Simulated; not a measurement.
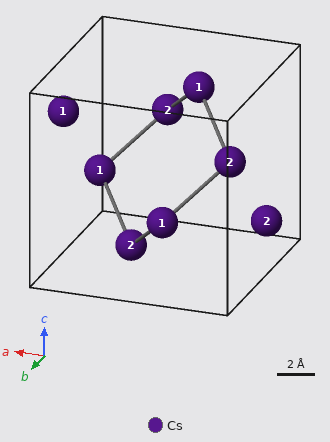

Figure 1. The structure as given in the input (ball-and-stick view of the cell 4 times as large as that of the calculation, set on its symmetry axes, seen at an oblique angle; atoms are numbered from 1 in the order of the input). An atom can appear more than once, as a periodic image.

Single-point calculation, with input and output: Cs

The run: single-point calculation of Cs (Fd-3m, 2 atoms in the cell). Method and program: DFT, PBE, all-electron LAPW, no spin polarisation.

Figures and captions count atoms from 1; the log counts them from 0 in places.

### Log
```
Cs: projections on atomic orbitals take those of the free atom 1s2 2s2 2p6 3s2 3p6 3d10 4s2 4p6 4d10 5s2 5p6 6s1, of charge +0.00 (hamiltonian.pseudopotentials.projection_atoms)
LAPW: plane waves up to 3.769 Å⁻¹, error target 1.0e-3 eV per atom; small_component_spin mean_spin; Cs in spheres of 2.475 Å, 19 of its electrons in bands, Dirac shells [] (how accurate: hamiltonian.pseudopotentials.lapw.basis_error, Limitations)
scf.n_extra_bands = 16 over 19 filled bands (N_el = 38.0): the run solves 35 bands
Engine: dft, aarch64-unknown-linux-gnu
Pseudopotentials: kind: all_electron
Pseudopotential: Cs, LAPW, valence charge 19, lapw/all_electron/scalar/gaussian/Cs, Koelling and Harmon's equation, gaussian nucleus
Functional definition: PBE
  parameter kappa = 0.804
  parameter beta = 0.06672455060314922
  exchange = pbe_x(kappa = kappa, mu = beta*pi^2/3)
  correlation = pbe_c(beta = beta)
Crystal: 2 atoms, lattice volume = 373.287 Å³
Basis set: ecut = 54.11369347646114 eV, 331 PW (Γ), exchange–correlation at level 2
Bands: 35, of which v1, the nominal top of the filled ones, is band 19 counted from 1 (18 counted from 0)
Symmetry: 48 space group operations
Space group: Fd-3m (ITA 227), of the structure as read, at distance tolerance 7.2e-5 Å
k-points: 16 of 216
Non-local potential: Cs, projectors of the file, none
Initial density: superposition of atomic densities (chi_scale 0.1, normalization cell)
Initial wavefunctions: plane waves of lowest kinetic energy (no species holds an atomic orbital)
Functional: x = pbe(κ = 0.804, μ = 0.2195149727645171), c = pbe(β = 0.06672455060314922)
iter 1 solved again at ethr=1.08e-5 eV; its pass at ethr=1.00e-1 eV (dr2=4.11e-3 eV) is discarded
SCF iter   1: F=—  HF=-423770.612385 eV  |F-HF|=—  |Δ(HF+E_count)|=         —  Δρ=5.33e-4  dr2=4.11e-3  ethr=1.08e-5  ⟨swp⟩=5.3  Hψ=4080  notcnv=0
preconditioner: auto → none  [metal: Δε(μ)=0.240 eV  Ē_g=3.063 eV  σ=0.080 eV  W_gap=0.47  n_scr=50 (ndim 8)  ℏωp=2.7 eV  f_vac=0.420  D(μ)=1.76/eV (n_scr^D=0)  sad-step TF]
SCF iter   2: F=—  HF=-423770.612146 eV  |F-HF|=—  |Δ(HF+E_count)|=   2.40e-4  Δρ=4.00e-4  dr2=2.45e-3  ethr=1.08e-5  ⟨swp⟩=2.0  Hψ=1670  notcnv=0
iter 3 solved again at ethr=5.80e-7 eV; its pass at ethr=6.44e-6 eV (dr2=2.20e-4 eV) is discarded
SCF iter   3: F=—  HF=-423770.614113 eV  |F-HF|=—  |Δ(HF+E_count)|=   1.97e-3  Δρ=1.21e-4  dr2=2.20e-4  ethr=5.80e-7  ⟨swp⟩=2.0  Hψ=2706  notcnv=0
SCF iter   4: F=—  HF=-423770.614487 eV  |F-HF|=—  |Δ(HF+E_count)|=         —  Δρ=1.20e-5  dr2=1.78e-6  ethr=5.79e-7  ⟨swp⟩=3.1  Hψ=1709  notcnv=0
the basis was enlarged: its passes take 62.8 KiB over the memory plan, 1 of 1 planned eigensolver slots
SCF iter   5: F=—  HF=-423770.614484 eV  |F-HF|=—  |Δ(HF+E_count)|=   3.47e-6  Δρ=3.41e-6  dr2=1.23e-7  ethr=4.67e-9  ⟨swp⟩=4.0  Hψ=1752  notcnv=0
SCF iter   6: F=-423770.614485 eV  HF=-423770.614485 eV  |F-HF|=1.03e-8  |Δ(HF+E_count)|=   6.53e-7  Δρ=5.85e-7  dr2=9.26e-9  ethr=3.23e-10  ⟨swp⟩=4.0  Hψ=1744  notcnv=0
SCF 1 converged in 6 iterations: F = -423770.614485 eV  dr2 = 9.26e-9
```

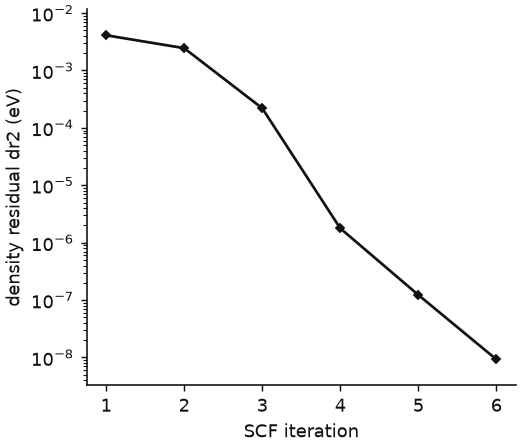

Figure 2. Convergence of the self-consistent field: density residual dr2 against the SCF iteration. The residual falls at every step.

```
NSCF: frozen V_eff on 99 k-points
SCF converged after 6 iterations
Free energy (F): -423770.614485 eV
Harris-Foulkes:  -423770.614485 eV  (|F-HF|=1.03e-8)
Internal energy: -423770.575107 eV  (E = F + TS)
E sigma→0 (E₀):  -423770.594796 eV
Entropy (-TS):   -0.039377 eV (-19.689 meV/atom)
Fermi energy:    1.348411 eV
--- Per-component energies (eV) ---
  E_band       = -1616.571245
  E_kinetic    = 450501.658588
  E_xc         = -10478.790620
  E_electrostatic = -863793.443076  (all electrons and nuclei)
  E_smearing   = -0.039377  (= −TS)
  E_closure    = 0.000000  (closes the sum)
  E_atoms      = -423769.426330  (free atoms, spherical and without spin; not in F)
  Σ components = -423770.614485   (vs F -423770.614485, Δ=0.00e0)
  Basis errors (estimates in eV, not in F): energy 4.2e-4 per atom: plane waves 3.7e-4 (2.2e-4 summed), levels above the bands 3.0e-24, relativity 1.4e-8, radial functions 4.8e-5, core shells 2.2e-8; eigenvalues (radial functions only) 3.5e-6; not estimated: angular momenta, meshes, grids; target (lapw.basis_error) 1.0e-3; muffin-tin radii Cs 2.475 Å
--- Forces (eV/Å), atoms counted from 1 ---
  atom   1  Cs    -0.00000000     0.00000000    -0.00000000
  atom   2  Cs    -0.00000000     0.00000000    -0.00000000
  max |Σ_I F_I| component: 1.16e-18 eV/Å
--- Stress (GPa, compression-positive) ---
        0.006393      -0.000000      -0.000000
       -0.000000       0.006393       0.000000
       -0.000000       0.000000       0.006393
  P = ⅓ Tr σ = 0.0064 GPa (0.064 kbar)
--- Band table (eV; the first three rows and the last of 16) ---
  k-point 0: bands = ["-70.4525", "-70.4525", "-70.4525", "-70.4525", "-70.4524", "-70.4524", "-70.4524", "-70.4524", "-70.4524", "-70.4524", "-22.9767", "-22.9615", "-9.8174", "-9.8174", "-9.8174", "-9.7254", "-9.7254", "-9.7254", "0.0693", "2.7011", "2.7011", "2.7069", "2.7069", "2.7069", "3.0706", "3.0706", "3.0706", "4.3654", "4.4228", "5.0041", "5.0041", "5.1419", "5.1419", "5.1419", "5.7764"]
  k-point 1: bands = ["-70.4525", "-70.4525", "-70.4525", "-70.4525", "-70.4524", "-70.4524", "-70.4524", "-70.4524", "-70.4524", "-70.4524", "-22.9760", "-22.9623", "-9.8199", "-9.8199", "-9.8165", "-9.7267", "-9.7229", "-9.7229", "0.1832", "2.4478", "2.5828", "2.5828", "2.8304", "2.8551", "2.8551", "3.0935", "3.0935", "4.5001", "4.7205", "4.8314", "4.9111", "4.9111", "5.2033", "5.2033", "5.6209"]
  k-point 2: bands = ["-70.4525", "-70.4525", "-70.4525", "-70.4525", "-70.4524", "-70.4524", "-70.4524", "-70.4524", "-70.4524", "-70.4524", "-22.9742", "-22.9641", "-9.8245", "-9.8245", "-9.8149", "-9.7294", "-9.7183", "-9.7183", "0.4996", "1.8329", "2.5140", "2.5140", "2.6534", "2.9401", "2.9401", "3.2159", "3.2159", "3.9718", "4.5779", "4.5779", "4.9909", "5.2516", "5.2516", "5.5986", "5.7478"]
  k-point 15: bands = ["-70.4525", "-70.4525", "-70.4525", "-70.4525", "-70.4524", "-70.4524", "-70.4524", "-70.4524", "-70.4524", "-70.4524", "-22.9691", "-22.9691", "-9.8361", "-9.8361", "-9.7724", "-9.7724", "-9.7069", "-9.7069", "1.4160", "1.4160", "1.8740", "1.8740", "2.8973", "2.8973", "3.0523", "3.0523", "3.7314", "3.7314", "4.4087", "4.4087", "4.6427", "4.6427", "5.8351", "5.8351", "6.1990"]
--- Löwdin populations: 2 sites ---
  site symbol       q [e]
     0     Cs     54.9686
     1     Cs     54.9686
  spilling = 0.000571 (of n_electrons = 110.000000)
```

### File populations.tsv
```
# site	symbol	l	j	q
# orbitals = lowdin
# n_electrons = 110.000000
# spilling = 0.000571
# projection_atom_Cs: 1s2 2s2 2p6 3s2 3p6 3d10 4s2 4p6 4d10 5s2 5p6 6s1
0	Cs	0_1S	-	2.000000
0	Cs	0_2S	-	1.999998
0	Cs	0_3S	-	1.999964
0	Cs	0_4S	-	1.999589
0	Cs	0_5S	-	1.992136
0	Cs	0_6S	-	0.983450
0	Cs	1_2P	-	6.000000
0	Cs	1_3P	-	6.000000
0	Cs	1_4P	-	5.999973
0	Cs	1_5P	-	5.993493
0	Cs	2_3D	-	10.000000
0	Cs	2_4D	-	9.999997
1	Cs	0_1S	-	2.000000
1	Cs	0_2S	-	1.999998
1	Cs	0_3S	-	1.999964
1	Cs	0_4S	-	1.999589
1	Cs	0_5S	-	1.992136
1	Cs	0_6S	-	0.983450
1	Cs	1_2P	-	6.000000
1	Cs	1_3P	-	6.000000
1	Cs	1_4P	-	5.999973
1	Cs	1_5P	-	5.993493
1	Cs	2_3D	-	10.000000
1	Cs	2_4D	-	9.999997
```

This output came from the following input.

### Input
```yaml
crystal:
  lattice:
    - [0.0, 5.7148403643, 5.7148403643]
    - [5.7148403643, 0.0, 5.7148403643]
    - [5.7148403643, 5.7148403643, 0.0]
  atoms:
    - { symbol: Cs, position: [-0.125, -0.125, -0.125] }
    - { symbol: Cs, position: [0.125, 0.125, 0.125] }
kpoints:
  mp_grid: { grid: [6, 6, 6] }
  band_path:
    path:
      - [0.0, 0.0, 0.0]
      - [0.5, 0.0, 0.5]
      - [0.625, 0.25, 0.625]
      - [0.375, 0.375, 0.75]
      - [0.0, 0.0, 0.0]
      - [0.5, 0.5, 0.5]
      - [0.5, 0.25, 0.75]
      - [0.5, 0.0, 0.5]
    npoints: 14
scf:
  occupations: { method: fermi_dirac, width: 0.08 }
  n_extra_bands: 16
hamiltonian:
  xc: pbe
  pseudopotentials: { kind: all_electron, lapw: { basis_error: 0.001 } }
output:
  forces: true
  stress: true
  eigenvalues: true
  populations: true
```

Command:
```bash
dft run input.yaml --threads 1 --pin off --max-ram 2048MiB --backend cpu --events-out ev --progress --plain --runs-dir out
```

### Results in brief

| quantity | value |
| --- | --- |
| outcome | converged |
| space group (tolerance 0.01 Å) | Fd-3m (227) |
| electrons in bands (core shells apart) | 38 |
| free energy | −423770.6145 eV |
| Fermi energy | 1.348 eV |
| pressure | 0.01 GPa |
| largest force (length of the vector) | under 0.001 eV/Å |
| hardware | 1 thread of Arm Neoverse V2, 24 GiB of memory available, shared host |
| wall time | 12 s |
| peak memory | 0.23 GiB |

### Remarks

Settings chosen away from the usual ones: scf.n_extra_bands = 16, magnetization = null.
